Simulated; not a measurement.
# HfSi: a trial structure relaxed

Aim: relax HfSi from this start, caesium chloride type (Pm-3m, No. 221), and see where it ends.

Computed with an electronic-structure code (DFT r2SCAN, scalar-relativistic, plane waves, PAW, unless a step's input says otherwise).

### 1 The starting structure

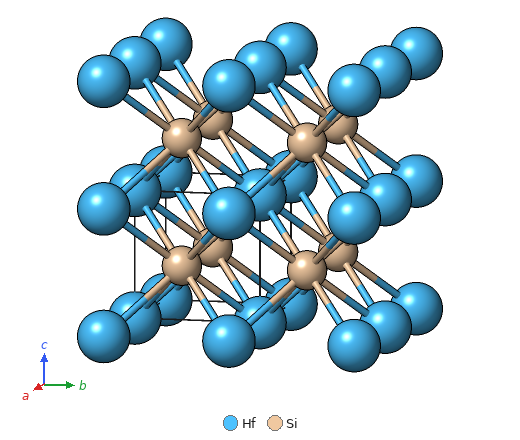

The starting structure, seen slightly off an axis (hafnium blue, silicon light orange). 2×2×2 cells are drawn. Atoms on the faces are drawn again on the opposite ones.

As a file:

```
Hf Si
1.0
     3.25281    0.00000    0.00000
     0.00000    3.25281    0.00000
     0.00000    0.00000    3.25281
Hf Si
1 1
Direct
  0.00000 0.00000 0.00000
  0.50000 0.50000 0.50000
```

### 2 Quick check of gap, pressure and forces

Contents of input.yaml:

```yaml
crystal:
  lattice:
    - [3.2528127347, 0.0, 0.0]
    - [0.0, 3.2528127347, 0.0]
    - [0.0, 0.0, 3.2528127347]
  atoms:
    - { symbol: Hf, position: [0.0, 0.0, 0.0] }
    - { symbol: Si, position: [0.5, 0.5, 0.5] }
basis:
  ecutwfc: 500
kpoints:
  mp_grid: { grid: [6, 6, 6] }
hamiltonian:
  xc: r2scan
scf:
  occupations: { method: gaussian, width: 0.1 }
  lower_state_search: "off"
output:
  forces: true
  stress: true
  eigenvalues: true
```

Run with:

```console
> dft run input.yaml --threads 1 --pin off --max-ram 3072MiB --backend cpu --events-out ev --progress --plain --runs-dir out
```

What it wrote, cut to the lines that bear on the results:

```text
[...]
SCF converged after 7 iterations
Free energy (F): -16372.570263 eV
[...]
E sigma→0 (E₀):  -16372.565103 eV
Entropy (-TS):   -0.010320 eV (-5.160 meV/atom)
Fermi energy:    17.409737 eV
[...]
--- Forces (eV/Å), atoms counted from 1 ---
  atom   1  Hf    -0.00000000     0.00000000     0.00000000
  atom   2  Si     0.00000000     0.00000000     0.00000000
[...]
--- Stress (GPa, compression-positive) ---
        1.968943      -0.000000       0.000000
       -0.000000       1.968943       0.000000
        0.000000       0.000000       1.968943
  P = ⅓ Tr σ = 1.9689 GPa (19.689 kbar)
--- Band table (eV; the first three rows and the last of 20) ---
  k-point 0: bands = ["-46.1275", "-14.0362", "-14.0362", "-14.0362", "5.3981", "5.4323", "5.4323", "5.4323", "5.4407", "5.4526", "5.4526", "5.4526", "15.3137", "15.3137", "19.4275", "19.4275", "19.4275", "21.4597", "21.4597"]
[...]
```

It took 1.7 s on 1 thread of Intel Xeon 6975P-C (Granite Rapids), shared host; peak memory 0.4 GiB.

The probe gives pressure 2.0 GPa, largest force 0.00 eV/Å, gap on this mesh none (metal). By this gap the next run takes a mesh of 18×18×18.

### 3 The relaxation

input.yaml, as its differences from that of step 2:

```diff
@@ -11,3 +11,3 @@
 kpoints:
-  mp_grid: { grid: [6, 6, 6] }
+  mp_grid: { grid: [18, 18, 18] }
 hamiltonian:
@@ -16,3 +16,2 @@
   occupations: { method: gaussian, width: 0.1 }
-  lower_state_search: "off"
 output:
@@ -21 +20,10 @@
   eigenvalues: true
+  write_density: true
+  write_potential: true
+  elf: true
+  volumetric_format: npy
+relax:
+  adjacent_minimum: "off"
+  f_tol: 0.01
+  max_steps: 80
+  cell: { stress_tol: 0.05 }
```

Run with:

```console
> dft run input.yaml --threads 1 --pin off --max-ram 3072MiB --backend cpu --events-out ev --progress --plain --runs-dir out
```

What it wrote:

```text
Warning: RAYON_NUM_THREADS=1 ignored (pool sized by the plan → 1); use --threads N
Engine: dft, x86_64-unknown-linux-gnu
Pseudopotentials: kind: paw
Pseudopotential: Hf, paw, valence charge 26, recommended cutoff 500 eV (meta_gga), Hf.paw
Pseudopotential: Si, paw, valence charge 4, recommended cutoff 500 eV (meta_gga), Si.paw
Functional definition: r2SCAN
  parameter k0 = 0.174
  parameter k1 = 0.065
  parameter a1 = 4.9479
  exchange = r2scan_x(k0 = k0, k1 = k1, a1 = a1)
  correlation = r2scan_c
Crystal: 2 atoms, lattice volume = 34.417 Å³
Basis set: ecut = 500 eV, 895 PW (Γ), exchange–correlation on 96×96×96 points (64 copies of the dense FFT grid, shifted against one another)
Bands: 19, of which v1, the nominal top of the filled ones, is band 15 counted from 1 (14 counted from 0)
Symmetry: 48 space group operations
Space group: Pm-3m (ITA 221), of the structure as read, at distance tolerance 3.3e-5 Å
k-points: 220 of 5832
Non-local potential: Hf, projectors of the file, l = 0: 3, l = 1: 2, l = 2: 2, l = 3: 3
Non-local potential: Si, projectors of the file, l = 0: 2, l = 1: 2, l = 2: 2
PAW form: soft (Blöchl's): semilocal exchange-correlation on the pseudo side does not see the compensation charge
PAW frozen core: Hf, regenerated for the run's functional (the file was generated under x = pbe(κ = 0.804, μ = 0.2195149727645171), c = pbe(β = 0.06672455060314922))
PAW frozen core: Si, regenerated for the run's functional (the file was generated under x = pbe(κ = 0.804, μ = 0.2195149727645171), c = pbe(β = 0.06672455060314922))
PAW one-centre angular grid: Hf, 974 points (default); XC on 160 Gauss nodes
PAW one-centre angular grid: Si, 302 points (default); XC on 160 Gauss nodes
Initial density: superposition of atomic densities (neutral atoms: chi_scale 0, normalization atom), corrected by the library's trained network
Initial wavefunctions: pseudopotential atomic-orbital guess
Functional: x = r2scan, c = r2scan; τ floored in thin density (d = 2e-4 eV/Å³)
SCF iter   1: F=—  HF=-16372.511561 eV  |F-HF|=—  |Δ(HF+E_count)|=         —  Δρ=8.75e-3  dr2=3.43e-2  dr2_τ=2.33e-2  ethr=1.77e-3  ⟨swp⟩=4.9  Hψ=18170  notcnv=0
preconditioner: auto → none  [metal: Δε(μ)=0.003 eV  Ē_g=17.447 eV  σ=0.100 eV  W_gap=0.02  n_scr=6 (ndim 8)  ℏωp=33.5 eV  f_vac=0.000  D(μ)=2.25/eV (n_scr^D=26)  sad-step TF]
SCF iter   2: F=—  HF=-16372.523912 eV  |F-HF|=—  |Δ(HF+E_count)|=   1.24e-2  Δρ=3.07e-3  dr2=2.54e-3  dr2_τ=1.14e-3  ethr=1.14e-4  ⟨swp⟩=2.0  Hψ=10109  notcnv=0  defer=11
SCF iter   3: F=—  HF=-16372.522644 eV  |F-HF|=—  |Δ(HF+E_count)|=   1.27e-3  Δρ=1.84e-3  dr2=7.73e-4  dr2_τ=6.53e-5  ethr=8.48e-6  ⟨swp⟩=2.0  Hψ=6597  notcnv=0  defer=11
SCF iter   4: F=—  HF=-16372.522969 eV  |F-HF|=—  |Δ(HF+E_count)|=   3.26e-4  Δρ=1.04e-3  dr2=1.85e-4  dr2_τ=2.25e-5  ethr=2.58e-6  ⟨swp⟩=2.8  Hψ=6329  notcnv=0  defer=11
SCF iter   5: F=—  HF=-16372.523117 eV  |F-HF|=—  |Δ(HF+E_count)|=   1.48e-4  Δρ=4.34e-4  dr2=3.23e-5  dr2_τ=3.01e-6  ethr=6.15e-7  ⟨swp⟩=2.0  Hψ=4981  notcnv=0  defer=11
SCF iter   6: F=—  HF=-16372.523146 eV  |F-HF|=—  |Δ(HF+E_count)|=   2.99e-5  Δρ=9.07e-5  dr2=1.46e-6  dr2_τ=1.34e-7  ethr=1.08e-7  ⟨swp⟩=2.0  Hψ=7476  notcnv=0  defer=11
SCF iter   7: F=-16372.523148 eV  HF=-16372.523148 eV  |F-HF|=2.83e-9  |Δ(HF+E_count)|=   1.36e-6  Δρ=1.08e-5  dr2=2.04e-8  dr2_τ=1.23e-9  ethr=3.33e-10  ⟨swp⟩=6.3  Hψ=29268  notcnv=0
SCF 1 converged in 7 iterations: F = -16372.523148 eV  dr2 = 2.04e-8
relax step   1: F+E_penalty+E_count = -16372.52314785 eV  Δ(F+E_penalty+E_count) = +0.000e0 eV  max|allowed force component| = 2.630e-31 eV/Å  Δτ_max = 0.0000 Å  P = +2.344 GPa  Ω = 34.417 Å³  (7 SCF iters, dr2 threshold 1.00e-7 eV, accepted)
Crystal: 2 atoms, lattice volume = 35.874 Å³
Basis set: ecut = 500 eV, 925 PW (Γ), exchange–correlation on 96×96×96 points (64 copies of the dense FFT grid, shifted against one another)
Initial density: handed on by an earlier stage of this run
Initial wavefunctions: those handed on with the density
iter 1 solved again at ethr=3.40e-5 eV; its pass at ethr=3.10e-3 eV (dr2=1.02e-2 eV) is discarded
SCF iter   1: F=—  HF=-16372.484636 eV  |F-HF|=—  |Δ(HF+E_count)|=         —  Δρ=3.84e-3  dr2=1.02e-2  dr2_τ=3.24e-2  ethr=3.40e-5  ⟨swp⟩=1.0  Hψ=22392  notcnv=0
preconditioner: auto → none  [metal: Δε(μ)=0.010 eV  Ē_g=17.156 eV  σ=0.100 eV  W_gap=0.06  n_scr=6 (ndim 8)  ℏωp=32.8 eV  f_vac=0.000  D(μ)=2.39/eV (n_scr^D=26)]
SCF iter   2: F=—  HF=-16372.521131 eV  |F-HF|=—  |Δ(HF+E_count)|=   3.65e-2  Δρ=2.73e-3  dr2=6.15e-3  dr2_τ=5.67e-4  ethr=3.39e-5  ⟨swp⟩=2.0  Hψ=8362  notcnv=0
SCF iter   3: F=—  HF=-16372.519549 eV  |F-HF|=—  |Δ(HF+E_count)|=   1.58e-3  Δρ=6.13e-4  dr2=2.18e-4  dr2_τ=1.49e-5  ethr=2.05e-5  ⟨swp⟩=2.0  Hψ=5010  notcnv=0
SCF iter   4: F=—  HF=-16372.519511 eV  |F-HF|=—  |Δ(HF+E_count)|=   3.77e-5  Δρ=2.48e-4  dr2=1.56e-5  dr2_τ=1.37e-6  ethr=7.26e-7  ⟨swp⟩=2.4  Hψ=6586  notcnv=0
SCF iter   5: F=—  HF=-16372.519525 eV  |F-HF|=—  |Δ(HF+E_count)|=   1.38e-5  Δρ=1.53e-4  dr2=1.80e-5  dr2_τ=3.66e-7  ethr=5.19e-8  ⟨swp⟩=2.0  Hψ=7537  notcnv=0
SCF iter   6: F=—  HF=-16372.519521 eV  |F-HF|=—  |Δ(HF+E_count)|=   3.82e-6  Δρ=5.55e-5  dr2=2.34e-6  dr2_τ=7.27e-9  ethr=5.19e-8  ⟨swp⟩=2.0  Hψ=4804  notcnv=0
SCF iter   7: F=-16372.519521 eV  HF=-16372.519521 eV  |F-HF|=6.75e-8  |Δ(HF+E_count)|=   5.09e-7  Δρ=1.21e-5  dr2=1.04e-7  dr2_τ=5.37e-10  ethr=6.67e-10  ⟨swp⟩=7.3  Hψ=28870  notcnv=0
the search or the solves at the SCF's close seem to have found levels that the self-consistency loop had missed (the run counts 1). By its estimate they hold under 1e-12 electrons; where the run keeps them, the occupations were computed again with them
SCF 2 converged in 7 iterations: F = -16372.519521 eV  dr2 = 1.04e-7
relax step   2: F+E_penalty+E_count = -16372.51952076 eV  Δ(F+E_penalty+E_count) = +3.627e-3 eV  max|allowed force component| = 8.217e-32 eV/Å  Δτ_max = 0.0000 Å  P = -2.933 GPa  Ω = 35.874 Å³  energy of the carried Pulay correction = -8.471e-5 eV  (7 SCF iters, dr2 threshold 2.00e-7 eV, rejected (line search))
Crystal: 2 atoms, lattice volume = 35.049 Å³
iter 1 solved again at ethr=8.23e-6 eV; its pass at ethr=3.10e-3 eV (dr2=2.47e-3 eV) is discarded
SCF iter   1: F=—  HF=-16372.515867 eV  |F-HF|=—  |Δ(HF+E_count)|=         —  Δρ=1.93e-3  dr2=2.47e-3  dr2_τ=9.76e-3  ethr=8.23e-6  ⟨swp⟩=1.5  Hψ=22768  notcnv=0
preconditioner: auto → none  [metal: Δε(μ)=0.002 eV  Ē_g=17.166 eV  σ=0.100 eV  W_gap=0.01  n_scr=6 (ndim 8)  ℏωp=33.2 eV  f_vac=0.000  D(μ)=2.35/eV (n_scr^D=26)]
SCF iter   2: F=—  HF=-16372.527809 eV  |F-HF|=—  |Δ(HF+E_count)|=   1.19e-2  Δρ=1.26e-3  dr2=1.24e-3  dr2_τ=1.39e-4  ethr=8.23e-6  ⟨swp⟩=2.0  Hψ=7524  notcnv=0
SCF iter   3: F=—  HF=-16372.527486 eV  |F-HF|=—  |Δ(HF+E_count)|=   3.23e-4  Δρ=2.92e-4  dr2=3.67e-5  dr2_τ=4.45e-6  ethr=4.12e-6  ⟨swp⟩=2.0  Hψ=5065  notcnv=0
SCF iter   4: F=—  HF=-16372.527485 eV  |F-HF|=—  |Δ(HF+E_count)|=   5.87e-7  Δρ=1.25e-4  dr2=2.70e-6  dr2_τ=3.83e-7  ethr=1.22e-7  ⟨swp⟩=2.8  Hψ=7400  notcnv=0
SCF iter   5: F=—  HF=-16372.527487 eV  |F-HF|=—  |Δ(HF+E_count)|=   1.42e-6  Δρ=6.25e-5  dr2=2.78e-6  dr2_τ=7.14e-8  ethr=9.01e-9  ⟨swp⟩=2.0  Hψ=7518  notcnv=0
SCF iter   6: F=—  HF=-16372.527486 eV  |F-HF|=—  |Δ(HF+E_count)|=   6.13e-7  Δρ=1.72e-5  dr2=1.89e-7  dr2_τ=1.65e-9  ethr=9.01e-9  ⟨swp⟩=2.0  Hψ=4992  notcnv=0
SCF iter   7: F=—  HF=-16372.527486 eV  |F-HF|=—  |Δ(HF+E_count)|=   3.67e-8  Δρ=1.94e-6  dr2=1.92e-9  dr2_τ=4.22e-11  ethr=6.30e-10  ⟨swp⟩=2.0  Hψ=5024  notcnv=0
SCF iter   8: F=—  HF=-16372.527486 eV  |F-HF|=—  |Δ(HF+E_count)|=  9.46e-11  Δρ=5.30e-7  dr2=1.09e-10  dr2_τ=3.75e-12  ethr=6.40e-12  ⟨swp⟩=2.1  Hψ=7185  notcnv=0
SCF iter   9: F=—  HF=-16372.527486 eV  |F-HF|=—  |Δ(HF+E_count)|=  7.28e-12  Δρ=1.90e-7  dr2=2.58e-11  dr2_τ=7.17e-13  ethr=1.00e-12  ⟨swp⟩=5.5  Hψ=18737  notcnv=0
SCF iter  10: F=-16372.527486 eV  HF=-16372.527486 eV  |F-HF|=1.82e-12  |Δ(HF+E_count)|=  3.64e-12  Δρ=1.50e-8  dr2=7.87e-14  dr2_τ=1.99e-14  ethr=1.00e-12  ⟨swp⟩=5.1  Hψ=17329  notcnv=0
SCF 3 converged in 10 iterations: F = -16372.527486 eV  dr2 = 7.87e-14
relax step   3: F+E_penalty+E_count = -16372.52748626 eV  Δ(F+E_penalty+E_count) = -4.338e-3 eV  max|allowed force component| = 2.958e-31 eV/Å  Δτ_max = 0.0000 Å  P = -0.087 GPa  Ω = 35.049 Å³  energy of the carried Pulay correction = -3.720e-5 eV  (10 SCF iters, accepted)
Crystal: 2 atoms, lattice volume = 35.026 Å³
iter 1 solved again at ethr=7.52e-9 eV; its pass at ethr=3.10e-3 eV (dr2=2.26e-6 eV) is discarded
SCF iter   1: F=—  HF=-16372.527485 eV  |F-HF|=—  |Δ(HF+E_count)|=         —  Δρ=5.69e-5  dr2=2.13e-6  dr2_τ=7.90e-6  ethr=7.52e-9  ⟨swp⟩=2.3  Hψ=21875  notcnv=0
preconditioner: auto → none  [metal: Δε(μ)=0.016 eV  Ē_g=17.179 eV  σ=0.100 eV  W_gap=0.09  n_scr=6 (ndim 8)  ℏωp=33.2 eV  f_vac=0.000  D(μ)=2.36/eV (n_scr^D=26)]
SCF iter   2: F=—  HF=-16372.527494 eV  |F-HF|=—  |Δ(HF+E_count)|=   9.41e-6  Δρ=3.76e-5  dr2=1.11e-6  dr2_τ=1.18e-7  ethr=7.11e-9  ⟨swp⟩=2.0  Hψ=7524  notcnv=0
SCF iter   3: F=—  HF=-16372.527494 eV  |F-HF|=—  |Δ(HF+E_count)|=   2.93e-7  Δρ=8.69e-6  dr2=3.62e-8  dr2_τ=3.64e-9  ethr=3.70e-9  ⟨swp⟩=2.0  Hψ=5045  notcnv=0
SCF iter   4: F=-16372.527494 eV  HF=-16372.527494 eV  |F-HF|=1.64e-9  |Δ(HF+E_count)|=   2.71e-9  Δρ=3.55e-6  dr2=2.38e-9  dr2_τ=2.92e-10  ethr=6.28e-11  ⟨swp⟩=7.0  Hψ=24566  notcnv=0
SCF 4 converged in 4 iterations: F = -16372.527494 eV  dr2 = 2.38e-9
relax step   4: F+E_penalty+E_count = -16372.52749400 eV  Δ(F+E_penalty+E_count) = -7.739e-6 eV  max|allowed force component| = 1.578e-30 eV/Å  Δτ_max = 0.0000 Å  P = -0.002 GPa  Ω = 35.026 Å³  energy of the carried Pulay correction = -3.586e-5 eV  (4 SCF iters, dr2 threshold 1.88e-8 eV, accepted)
Initial wavefunctions: pseudopotential atomic-orbital guess (no wavefunctions were taken with the density)
iter 1 solved again at ethr=4.99e-9 eV; its pass at ethr=3.10e-3 eV (dr2=1.50e-6 eV) is discarded
SCF iter   1: F=—  HF=-16372.527532 eV  |F-HF|=—  |Δ(HF+E_count)|=         —  Δρ=1.16e-5  dr2=6.66e-9  dr2_τ=4.94e-8  ethr=4.99e-9  ⟨swp⟩=3.8  Hψ=31977  notcnv=0
SCF iter   2: F=—  HF=-16372.527532 eV  |F-HF|=—  |Δ(HF+E_count)|=   2.52e-8  Δρ=5.73e-6  dr2=1.98e-9  dr2_τ=1.78e-9  ethr=2.22e-11  ⟨swp⟩=2.0  Hψ=7494  notcnv=0
SCF iter   3: F=—  HF=-16372.527532 eV  |F-HF|=—  |Δ(HF+E_count)|=   6.39e-9  Δρ=1.33e-6  dr2=4.53e-10  dr2_τ=1.31e-10  ethr=6.62e-12  ⟨swp⟩=2.0  Hψ=6622  notcnv=0
SCF iter   4: F=—  HF=-16372.527532 eV  |F-HF|=—  |Δ(HF+E_count)|=  7.28e-11  Δρ=4.59e-7  dr2=5.90e-11  dr2_τ=5.07e-12  ethr=1.51e-12  ⟨swp⟩=2.0  Hψ=7512  notcnv=0
SCF iter   5: F=-16372.527532 eV  HF=-16372.527532 eV  |F-HF|=1.82e-12  |Δ(HF+E_count)|=  7.28e-12  Δρ=1.89e-7  dr2=5.08e-12  dr2_τ=1.15e-12  ethr=1.00e-12  ⟨swp⟩=5.2  Hψ=18112  notcnv=0
SCF 5 converged in 5 iterations: F = -16372.527532 eV  dr2 = 5.08e-12
relax step   5: F+E_penalty+E_count = -16372.52753155 eV  Δ(F+E_penalty+E_count) = -3.755e-5 eV  max|allowed force component| = 7.858e-32 eV/Å  Δτ_max = 0.0000 Å  P = -0.001 GPa  Ω = 35.026 Å³  stress off target by 1.44e-3 GPa  SCF on the basis re-selected at this cell (its energy is not comparable with the rows above)  (5 SCF iters)
basis re-selected at this cell: Δ(F+E_penalty+E_count) = -3.755e-5 eV, ΔP = +0.001 GPa vs the last step (what re-selecting the basis moved, of the pressure what is left beyond the Pulay correction that the steps carried, after the strain that the cell walked since its last selection, with what the two solves' SCF thresholds leave and, on support functions, any second-order correction that the steps lacked; it is no measure of the basis error at this ecutwfc). This SCF's stress stands 1.44e-3 GPa from its target on what of the cell is left free (relax.cell.stress_tol is 5.00e-2 GPa) and its largest allowed force component is 7.86e-32 eV/Å (relax.f_tol is 1.00e-2 eV/Å): within both
SCF converged after 5 iterations
Free energy (F): -16372.527532 eV
Harris-Foulkes:  -16372.527532 eV  (|F-HF|=1.82e-12)
Internal energy: -16372.515722 eV  (E = F + TS)
E sigma→0 (E₀):  -16372.521627 eV
Entropy (-TS):   -0.011810 eV (-5.905 meV/atom)
Fermi energy:    17.056067 eV
--- Per-component energies (eV) ---
  E_band       = -7.310066
  E_kinetic    = 466.732714
  E_local      = -5900.667718  (includes V_loc(G=0)·N_el)
  E_nonlocal   = -1224.061719
  E_hartree    = 2779.734247
  E_xc         = -335.867782
  E_vxc        = -344.998815  (∫ρ·V_xc dr)
  E_paw        = -7471.074403  (= ΣΔE_a)
  E_vpaw       = 1419.526094  (= ΣTr[D̂ρ^β])
  E_aug_tail   = 0.000004  (compensation charges beyond the density's cutoff)
  E_vtau       = 16.690806  (kinetic-family band-sum trace: ∫τ·v_τ [+ j·A + Jᵃ·Aᵃ] dr)
  E_ewald      = -4687.556153
  E_core_change = 0.245089  (= ΣΔE_core)
  E_smearing   = -0.011810  (= −TS)
  E_closure    = -0.000000  (closes the sum)
  Σ components = -16372.527532   (vs F -16372.527532, Δ=0.00e0)
--- Forces (eV/Å), atoms counted from 1 ---
  atom   1  Hf    -0.00000000     0.00000000     0.00000000
  atom   2  Si    -0.00000000    -0.00000000     0.00000000
  max |Σ_I F_I| component: 1.72e-31 eV/Å
--- Stress (GPa, compression-positive) ---
       -0.001439       0.000000       0.000000
        0.000000      -0.001439       0.000000
        0.000000       0.000000      -0.001439
  P = ⅓ Tr σ = -0.0014 GPa (-0.014 kbar)
--- Band table (eV; the first three rows and the last of 220) ---
  k-point 0: bands = ["-46.5496", "-14.4551", "-14.4551", "-14.4551", "5.0099", "5.0099", "5.0099", "5.0182", "5.0284", "5.0284", "5.0284", "5.1792", "15.0402", "15.0402", "19.0505", "19.0505", "19.0505", "21.0407", "21.0407"]
  k-point 1: bands = ["-46.5491", "-14.4667", "-14.4540", "-14.4540", "5.0094", "5.0103", "5.0103", "5.0180", "5.0265", "5.0289", "5.0289", "5.2352", "14.9756", "15.0719", "18.8899", "18.8899", "18.9638", "21.0582", "21.2182"]
  k-point 2: bands = ["-46.5478", "-14.5002", "-14.4511", "-14.4511", "5.0081", "5.0114", "5.0114", "5.0173", "5.0219", "5.0302", "5.0302", "5.4004", "14.7433", "15.1655", "18.5227", "18.5227", "18.8368", "21.1095", "21.6398"]
  k-point 219: bands = ["-46.5045", "-14.7209", "-14.7209", "-14.7209", "4.9640", "5.0176", "5.0176", "5.0176", "5.0348", "5.0348", "5.0348", "12.1264", "12.1264", "12.1264", "12.5361", "20.4242", "20.4242", "20.4242", "23.5065"]
--- Relaxed structure (4 steps of the walk, 3 accepted, 1 SCFs on fresh bases) ---
  F+E_penalty+E_count = -16372.52753155 eV   max|allowed force component| = 7.858e-32 eV/Å   (the final SCF, on the basis selected at the relaxed cell)
  cell:  # Å, volume = 35.0263 Å³
    - [3.2718867076841347, -1.0030885127016853e-35, 0.0]
    - [-1.0030885127016853e-35, 3.2718867076841347, 3.209883240645393e-35]
    - [-1.2839532962581572e-34, 3.209883240645393e-35, 3.2718867076841347]
  atoms:
    - { symbol: Hf, position: [-6.836361082439619e-49, -5.477853431441924e-52, -1.7529130980614411e-50] }
    - { symbol: Si, position: [0.5, 0.5, 0.5] }
```

Run time: 41 s. Hardware: 1 thread of Intel Xeon 6975P-C (Granite Rapids), shared host; peak memory 0.57 GiB.

The steps of the relaxation:

```
step  E - E(step 1) (eV/cell)  largest force component (eV/Å)  pressure (GPa)  volume (Å³)
   1                   0.0000                          0.0000            2.34        34.42
   2                   0.0036                          0.0000           -2.93        35.87
   3                  -0.0043                          0.0000           -0.09        35.05
   4                  -0.0043                          0.0000            0.00        35.03
   5                  -0.0044                          0.0000            0.00        35.03
```

Step 1 is the start. Step 5 repeats the geometry before it on a plane-wave basis chosen anew for that cell, so its energy need not be comparable with the rows above. Step 2 was tried and not accepted.

|  | before | after | change |
| --- | --- | --- | --- |
| a (Å) | 3.253 | 3.272 | +0.6 % |
| b (Å) | 3.253 | 3.272 | +0.6 % |
| c (Å) | 3.253 | 3.272 | +0.6 % |
| volume (Å³/atom) | 17.21 | 17.51 | +1.8 % |
| shortest distance (Å) | 2.817 | 2.834 | +0.6 % |
| space group (0.01 Å) | Pm-3m | Pm-3m | same |

Forces and stress were held to the start's 48 operations: a distortion of lower symmetry was not tested.

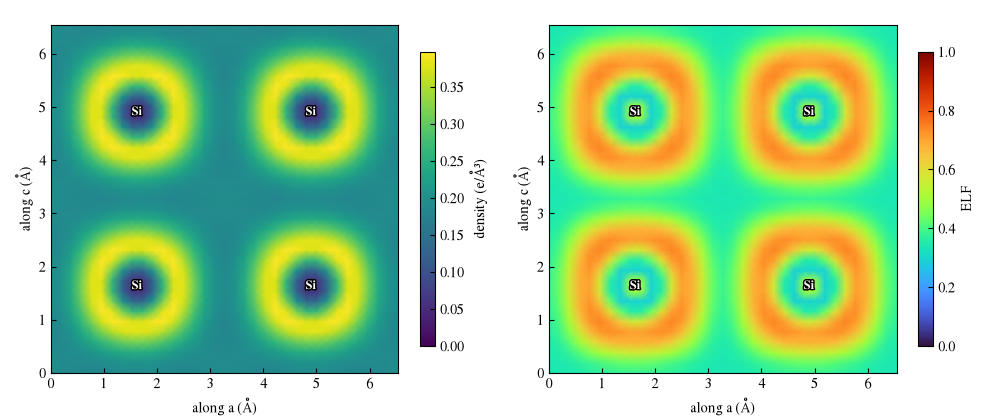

Density (left) and ELF (right) in a lattice plane of the grid's cell (edges 3.27 and 3.27 Å, at 0.500 of the third edge), which holds Si. Only atoms in the plane are labelled. Both are smooth fields of the valence electrons: close to the nuclei they are not physical.

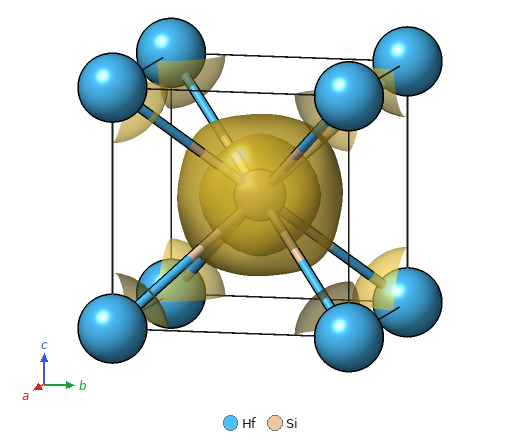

Surface of ELF = 0.68, drawn in one cell.

The highest ELF values outside the cores: 0.74 in the shell around Si, 1.0 Å from Si.

[end of part 1 of 2]
